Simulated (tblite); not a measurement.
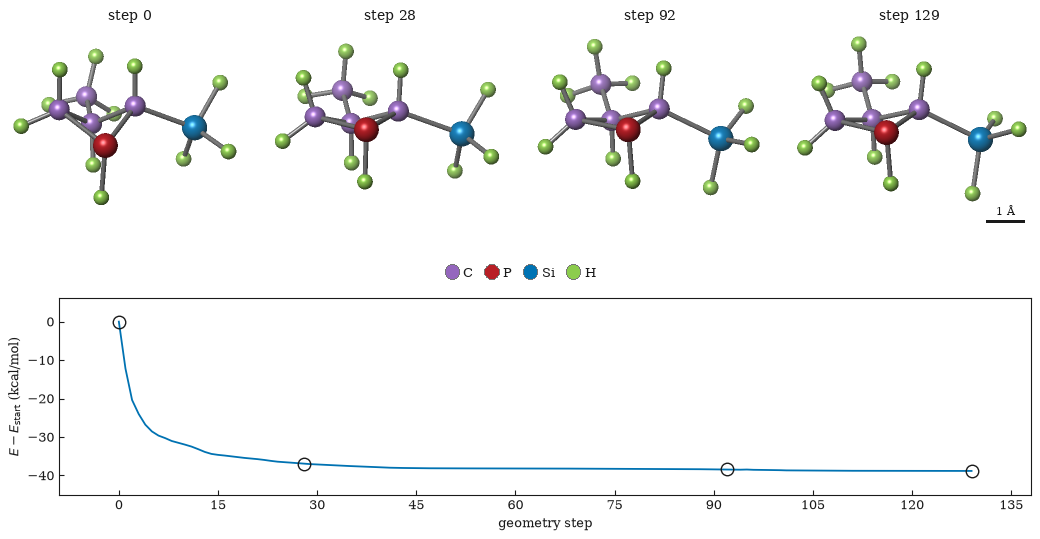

Frames of a relaxation of C4H11PSi, marked on the history of the run. A ball-and-stick model, seen from a free direction.

Level of theory: GFN2-xTB geometry optimisation, gas phase in tblite 0.8.0. 

> Describe the path.

After 129 geometry steps the energy has fallen by 38.8 kcal/mol. The atom that moves furthest after the best rigid fit is an H atom (1.46 Å). Largest moves by element: H 1.46 Å, C 0.43 Å, P 0.37 Å, Si 0.36 Å. Among the contacts that change: C–Si 1.838 → 1.898 Å, C–P 1.840 → 1.881 Å, C–C 1.477 → 1.518 Å, C–C 1.496 → 1.536 Å. Bond angles that change, for instance: C–P–H 113.1° → 94.5°, C–P–H 107.0° → 94.1°, C–C–C 84.9° → 96.1°. Among other motions, torsion angles change about C–Si by about 40°, C–C by about 25°, C–C by about 25°. From step 0 to 28: H atoms move most (0.55 Å), energy −36.9 kcal/mol. From step 28 to 92: an H atom moves most (0.68 Å), energy −1.51 kcal/mol. From step 92 to 129: H atoms move most (0.52 Å), energy −0.38 kcal/mol.

| step | E − E(0), kcal/mol |
| --- | --- |
| 0 | 0.00 |
| 1 | -12.21 |
| 2 | -20.38 |
| 3 | -24.02 |
| 4 | -26.79 |
| 5 | -28.55 |
| 6 | -29.64 |
| 7 | -30.29 |
| 8 | -31.04 |
| 9 | -31.51 |
| 10 | -31.99 |
| 16 | -34.83 |
| 23 | -36.21 |
| 29 | -37.06 |
| 35 | -37.56 |
| 41 | -37.99 |
| 48 | -38.15 |
| 54 | -38.17 |
| 60 | -38.18 |
| 66 | -38.21 |
| 73 | -38.25 |
| 79 | -38.28 |
| 85 | -38.35 |
| 91 | -38.43 |
| 98 | -38.58 |
| 104 | -38.72 |
| 110 | -38.78 |
| 116 | -38.80 |
| 123 | -38.82 |
| 129 | -38.83 |
